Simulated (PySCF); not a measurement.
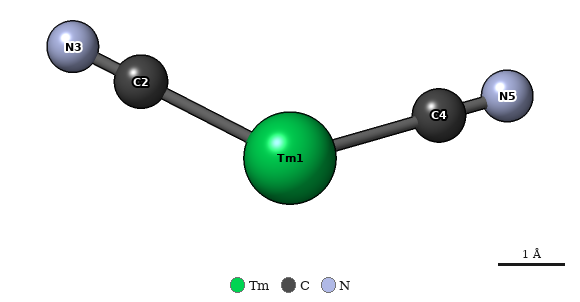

This is the input geometry for a relaxation of TmC$_{2}$N$_{2}$. A ball-and-stick model, seen at a tilt.

Computed with RKS PBE0, Tm lcecp-0-SVP with ECP59, C def2-SVP, N def2-SVP; non-relativistic Hamiltonian with scalar-relativistic core potentials; density fitting in PySCF.

The input:
```
mol = gto.M(atom='''
Tm     0.00000     0.00000    -0.30630
C      2.33260    -0.00000     0.73760
N      3.40050    -0.00000     1.21550
C     -2.33260     0.00000     0.73760
N     -3.40050     0.00000     1.21550''',
    basis={'Tm': 'lcecp-0-SVP', 'C': 'def2-SVP', 'N': 'def2-SVP'},
    ecp={'Tm': 'lcecp-0-SVP'},
    charge=0, spin=0)
mf = dft.RKS(mol, xc='PBE0')
mf.grids.atom_grid = (50, 194)  # f atoms: at least (60, 302), unpruned
mf = mf.density_fit()  # Tm AutoAux, C def2-universal-JKFIT, N def2-universal-JKFIT
mf.conv_tol = 1e-08; mf.max_cycle = 55
mf.kernel(dm0)
# quasi-Newton relaxation in Cartesian coordinates to a largest gradient under 0.00045 Eh/bohr, steps kept in the point group
```

Run as
```bash
OMP_NUM_THREADS=2 python run.py
```

Predict the outcome.

The energy falls by 8.85 kJ/mol in 17 geometry steps. Largest force component: 0.68 eV/Å at the start, 0.013 eV/Å at the end. The forces were under the threshold at step 10 (counted from 0), but the run went on from there. The largest move after the best rigid fit is that of Tm1, 0.55 Å. Largest moves by element: Tm 0.55 Å, N 0.36 Å, C 0.09 Å. Among the contacts that change: Tm1–C2 2.556 → 2.476 Å. Bond angles that change, for instance: C2–Tm1–C4 131.8° → 155.8°, Tm1–C2–N3 180.0° → 174.7°. Cost: 52 s on 2 threads of Intel(R) Xeon(R) Platinum 8375C CPU @ 2.90GHz (Ice Lake), with other jobs on the host, peak memory 0.71 GiB.

History of the run:

| step | E − E(0), kJ/mol | largest force component, eV/Å |
| --- | --- | --- |
| 0 | 0.00 | 0.6792 |
| 1 | -4.63 | 0.5215 |
| 2 | -6.75 | 0.9090 |
| 3 | -7.54 | 0.1968 |
| 4 | -7.66 | 0.0271 |
| 5 | -7.84 | 0.2224 |
| 6 | -8.01 | 0.4163 |
| 7 | -8.21 | 0.3154 |
| 8 | -8.50 | 0.0487 |
| 9 | -8.53 | 0.4739 |
| 10 | -8.68 | 0.0214 |
| 11 | -8.74 | 0.0314 |
| 12 | -8.76 | 0.2758 |
| 13 | -8.80 | 0.0193 |
| 14 | -8.82 | 0.0238 |
| 15 | -8.83 | 0.1312 |
| 16 | -8.84 | 0.0190 |
| 17 | -8.85 | 0.0129 |

Final geometry:

```xyz
5

Tm    0.0000    0.0000    0.2483
C     2.4212    0.0000    0.7684
N     3.5802    0.0000    0.9074
C    -2.4212    0.0000    0.7684
N    -3.5802    0.0000    0.9074
```

The end point in the same view:

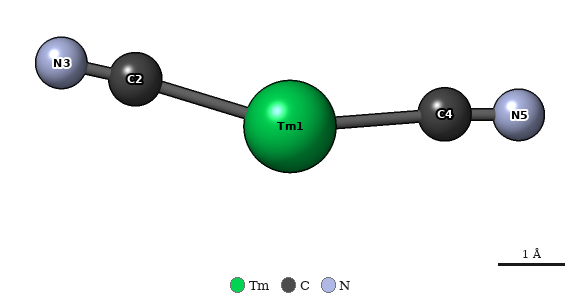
